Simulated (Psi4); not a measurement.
**SCAN/def2-TZVPD (density fitting, core potential, sweep point 4) run of SnNH2F (SMILES [NH2][Sn][F])**

Aim: the vertical ionisation energy of SnNH2F at SCAN/def2-TZVPD (density fitting, core potential, sweep point 4), from 2 runs. 

The calculation is run with Psi4 1.11.

### Step 1. The structure to begin with

The species is SnNH2F (5 atoms), meant as a singlet with charge 0. SMILES: `[NH2][Sn][F]`. The coordinates come from a PBE0-D4/def2-TZVP relaxation. This is one conformer, not always the lowest.

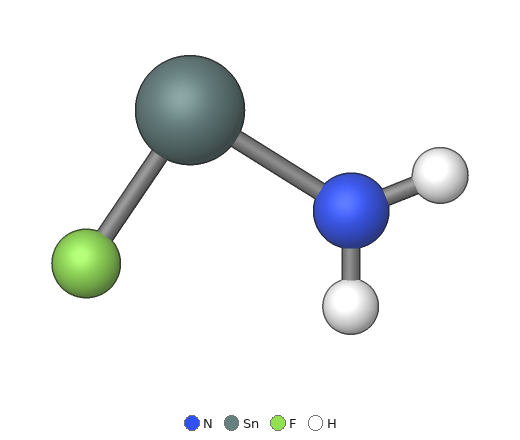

The structure, seen from a chosen angle (nitrogen blue, tin teal, fluorine green, hydrogen white).

### Step 2. The energy at SCAN/def2-TZVPD (density fitting, core potential, sweep point 4)

job.py

```python
import psi4

psi4.set_memory(1600000000)
psi4.set_num_threads(1)
psi4.core.set_output_file('run.log', False)

mol = psi4.geometry("""
0 1
N     -0.57239804     0.93635929    -0.74322928
Sn     0.64042818    -0.10147829     2.68945822
F      1.82717619    -3.35596462     1.42542042
H     -1.41124747     2.58760198    -1.18882671
H     -0.38966153    -0.20579117    -2.26124628
units au
symmetry c1
""")

psi4.set_options({
    'puream': True,
    'scf_type': 'df',
    'dft_radial_points': 99,
    'dft_spherical_points': 590,
})

e, wfn = psi4.energy('scan/def2-TZVPD', return_wfn=True)
print('E =', round(e, 9))
```

Run with:

```sh
$ python job.py
```

run.log:

```text
=> Loading Basis Set <=

    Name: DEF2-TZVPD
    Role: ORBITAL
    Keyword: BASIS

    !!!  WARNING: ECP capability is in beta. Please check occupations closely.  !!!

         ---------------------------------------------------------
                                   SCF
                              RKS Reference
                        1 Threads,   1525 MiB Core
         ---------------------------------------------------------

  ==> Geometry <==

    Molecular point group: c1
    Full point group: C1

    Geometry (in Bohr), charge = 0, multiplicity = 1:

       Center              X                  Y                   Z               Mass
    ------------   -----------------  -----------------  -----------------  -----------------
         N           -1.228687001080     1.326324071633    -2.909957676770    14.003074004430
         SN          -0.015860781080     0.288486491633     0.522729823230   119.902201630000
         F            1.170887228920    -2.965999838367    -0.741307976770    18.998403162730
         H           -2.067536431080     2.977566761633    -3.355555106770     1.007825032230
         H           -1.045950491080     0.184173611633    -4.427974676770     1.007825032230

  Running in c1 symmetry.

  Rotational constants: A =      0.31349  B =      0.22786  C =      0.13195 [cm^-1]
  Rotational constants: A =   9398.24770  B =   6831.00099  C =   3955.78628 [MHz]
  Nuclear repulsion =  125.308125082979871

  Charge       = 0
  Multiplicity = 1
  Electrons    = 40
  Nalpha       = 20
  Nbeta        = 20

  ==> Algorithm <==

  SCF Algorithm Type is DF.
  DIIS enabled.
  MOM disabled.
  Fractional occupation disabled.
  Guess Type is SAD.
  Energy threshold   = 1.00e-06
  Density threshold  = 1.00e-06
  Integral threshold = 1.00e-12

  ==> Primary Basis <==

  Basis Set: DEF2-TZVPD
    Blend: DEF2-TZVPD
    Number of shells: 55
    Number of basis functions: 151
    Number of Cartesian functions: 173
    Spherical Harmonics?: true
    Max angular momentum: 3

  Core potential: DEF2-TZVPD
    Number of shells: 4
    Number of ECP primitives: 18
    Number of ECP core electrons: 28
    Max angular momentum: 3

  ==> DFT Potential <==

   => LibXC <=

    Version 7.1.2

   => Composite Functional: SCAN <=

    Deriv               =              1
    GGA                 =           TRUE
    Meta                =           TRUE

    Exchange Hybrid     =          FALSE
    MP2 Hybrid          =          FALSE

   => Exchange Functionals <=

    1.0000   XC_MGGA_X_SCAN

   => Correlation Functionals <=

    1.0000   XC_MGGA_C_SCAN

   => LibXC Density Thresholds  <==

    XC_MGGA_C_SCAN:  1.00E-15
    XC_MGGA_X_SCAN:  1.00E-15

   => Molecular Quadrature <=

    Radial Scheme          =       TREUTLER
    Pruning Scheme         =           NONE
    Nuclear Scheme         =       TREUTLER

    Blocking Scheme        =         OCTREE
    BS radius alpha        =              1
    Pruning alpha          =              1
    Radial Points          =             99
    Spherical Points       =            590
    Total Points           =         281514
    Total Blocks           =           2132
    Max Points             =            256
    Max Functions          =            148
    Weights Tolerance      =       1.00E-15

   => Loading Basis Set <=

    Name: (DEF2-TZVPD AUX)
    Role: JKFIT
    Keyword: DF_BASIS_SCF

  ==> Integral Setup <==

  DFHelper Memory: AOs need 0.076 GiB; user supplied 0.076 GiB.
  SCF_SUBTYPE=INCORE selected. In-core MEM_DF algorithm will be used.
  Using in-core AOs.

  ==> MemDFJK: Density-Fitted J/K Matrices <==

    J tasked:                   Yes
    K tasked:                    No
    wK tasked:                   No
    Memory [MiB]:                77
    Algorithm:                 Core
    Schwarz Cutoff:           1E-12
    Mask sparsity (%):       1.0350
    Fitting Condition:        1E-10

   => Auxiliary Basis Set <=

  Basis Set: (DEF2-TZVPD AUX)
    Blend: DEF2-UNIVERSAL-JKFIT
    Number of shells: 108
    Number of basis functions: 408
    Number of Cartesian functions: 535
    Spherical Harmonics?: true
    Max angular momentum: 5

  Cached 33.3% of DFT collocation blocks in 0.824 [GiB].

  Minimum eigenvalue in the overlap matrix is 1.8136805050E-04.
  Reciprocal condition number of the overlap matrix is 2.2073346877E-05.
    Using symmetric orthogonalization.

  ==> Pre-Iterations <==

  SCF Guess: Superposition of Atomic Densities via on-the-fly atomic UHF (no occupation information).

   -------------------------
    Irrep   Nso     Nmo
   -------------------------
     A        151     151
   -------------------------
    Total     151     151
   -------------------------

  ==> Iterations <==

                           Total Energy        Delta E     RMS |[F,P]|

   @DF-RKS iter SAD:  -368.68694674676897   -3.68687e+02   0.00000e+00
   @DF-RKS iter   1:  -369.61673142054821   -9.29785e-01   8.30023e-03 DIIS/ADIIS
   @DF-RKS iter   2:  -367.37373946423423    2.24299e+00   1.41352e-02 DIIS/ADIIS
   @DF-RKS iter   3:  -370.11637051996263   -2.74263e+00   3.32503e-03 DIIS/ADIIS
   @DF-RKS iter   4:  -370.23915803464143   -1.22788e-01   1.08515e-03 DIIS/ADIIS
   @DF-RKS iter   5:  -370.24344401080725   -4.28598e-03   7.39350e-04 DIIS/ADIIS
   @DF-RKS iter   6:  -370.24727288811846   -3.82888e-03   2.72023e-04 DIIS/ADIIS
   @DF-RKS iter   7:  -370.24798539913877   -7.12511e-04   5.18065e-05 DIIS
   @DF-RKS iter   8:  -370.24800959299307   -2.41939e-05   7.84605e-06 DIIS
   @DF-RKS iter   9:  -370.24801023469189   -6.41699e-07   2.41959e-06 DIIS
   @DF-RKS iter  10:  -370.24801030754850   -7.28566e-08   3.12659e-07 DIIS
  Energy and wave function converged.

  ==> Post-Iterations <==

   Electrons on quadrature grid:
      Ntotal   =   40.0000039826 ; deviation = 3.983e-06

    Orbital Energies [Eh]
    ---------------------

    Doubly Occupied:

       1A    -24.415762     2A    -14.145314     3A     -5.050681
       4A     -3.389172     5A     -3.383087     6A     -3.378567
       7A     -1.074674     8A     -0.968932     9A     -0.965091
      10A     -0.961183    11A     -0.956800    12A     -0.949439
      13A     -0.797487    14A     -0.460281    15A     -0.452984
      16A     -0.352438    17A     -0.326779    18A     -0.319729
      19A     -0.255339    20A     -0.244178

    Virtual:

      21A     -0.094013    22A     -0.030705    23A      0.001371
      24A      0.042327    25A      0.070846    26A      0.079574
      27A      0.097220    28A      0.100092    29A      0.105282
      30A      0.133817    31A      0.136374    32A      0.147725
      33A      0.164330    34A      0.175188    35A      0.183448
      36A      0.209370    37A      0.216151    38A      0.217195
      39A      0.223798    40A      0.228228    41A      0.248162
      42A      0.285060    43A      0.296768    44A      0.297893
      45A      0.309362    46A      0.318218    47A      0.327979
      48A      0.362299    49A      0.379608    50A      0.396656
      51A      0.416397    52A      0.441525    53A      0.461865
      54A      0.465416    55A      0.471463    56A      0.539572
      57A      0.588345    58A      0.606841    59A      0.631277
      60A      0.635809    61A      0.645506    62A      0.659593
      63A      0.685268    64A      0.717254    65A      0.766290
      66A      0.777795    67A      0.798932    68A      0.816130
      69A      0.843385    70A      0.876165    71A      0.892629
      72A      0.918642    73A      0.924575    74A      1.003005
      75A      1.025857    76A      1.039855    77A      1.091104
      78A      1.102596    79A      1.144573    80A      1.152230
      81A      1.180225    82A      1.182203    83A      1.193563
      84A      1.220215    85A      1.272971    86A      1.320118
      87A      1.445450    88A      1.450930    89A      1.456218
      90A      1.499474    91A      1.743906    92A      1.934344
      93A      1.953562    94A      2.025279    95A      2.247115
      96A      2.301938    97A      2.307777    98A      2.320808
      99A      2.341346   100A      2.341907   101A      2.369721
     102A      2.372946   103A      2.378459   104A      2.403606
     105A      2.416482   106A      2.474347   107A      2.541618
     108A      2.608573   109A      2.662945   110A      2.719145
     111A      2.789729   112A      2.817649   113A      2.986862
     114A      3.228442   115A      3.434671   116A      3.436903
     117A      3.538410   118A      3.645132   119A      3.789241
     120A      4.109206   121A      4.253498   122A      4.361188
     123A      4.376860   124A      4.397867   125A      4.552263
     126A      4.852644   127A      4.867032   128A      4.926313
     129A      5.050986   130A      5.203871   131A      5.503603
     132A      5.966347   133A      7.061315   134A      7.064475
     135A      7.065128   136A      7.070068   137A      7.110671
     138A      7.122929   139A      7.194187   140A      8.601901
     141A      8.623012   142A      8.645563   143A      8.700930
     144A      8.868871   145A     32.027942   146A     36.532677
     147A     36.798285   148A     37.080694   149A     37.201908
     150A     57.133506   151A    113.698574

    Final Occupation by Irrep:
              A
    DOCC [    20 ]
    NA   [    20 ]
    NB   [    20 ]

  @DF-RKS Final Energy:  -370.24801030754850

   => Energetics <=

    Nuclear Repulsion Energy =            125.3081250829798705
    One-Electron Energy =                -842.3900904455772434
    Two-Electron Energy =                 383.0909146265389609
    DFT Exchange-Correlation Energy =     -36.2569595714900146
    Empirical Dispersion Energy =           0.0000000000000000
    VV10 Nonlocal Energy =                  0.0000000000000000
    Total Energy =                       -370.2480103075484976

Computation Completed

Properties will be evaluated at   0.000000,   0.000000,   0.000000 [a0]

Properties computed using the SCF density matrix

 Multipole Moments:

 ------------------------------------------------------------------------------------
     Multipole            Electronic (a.u.)      Nuclear  (a.u.)        Total (a.u.)
 ------------------------------------------------------------------------------------

 L = 1.  Multiply by 2.5417464519 to convert [e a0] to [Debye]
 Dipole X            :          1.0800150           -1.5252481           -0.4452331
 Dipole Y            :          8.9362518           -7.9012869            1.0349649
 Dipole Z            :         23.4154543          -23.3249492            0.0905051
 Magnitude           :                                                    1.1302991

 ------------------------------------------------------------------------------------

	total time  =         43 seconds =       0.72 minutes
```

Standard output:

```text
E = -370.248010308
```

Wall time 44 s (1 thread of AMD EPYC 7R43 (Zen 3), shared host); peak memory 1.1 GiB.

(Part 1 of 2 ends here.)
